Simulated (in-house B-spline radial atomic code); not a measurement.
The americium ion Am¹⁸⁺; electrons: [Xe] 4f14 5d9 (open shells shared over both j by 2j + 1). Computed with an in-house B-spline radial code: Dirac-Hartree-Fock, average of configuration, Fermi nucleus, basis-set limit.

Wanted: the electron density ρ(r) on a logarithmic scale.

The density falls from 5.4×10⁶ electrons/bohr³ at the inner end (r = 0.00021 bohr) to 0.001 at r = 1.82 bohr, a common measure of the size of an atom or ion. The steps in the slope mark the shells; the radial density has its minima at 0.017, 0.071 and 0.20 bohr.

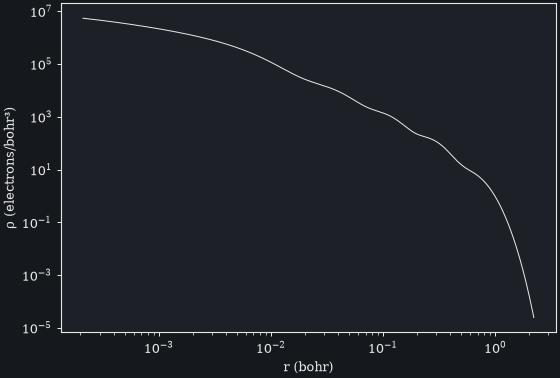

Run time: a run of the calculation behind this needed 1.4 s on one thread (processor not recorded).
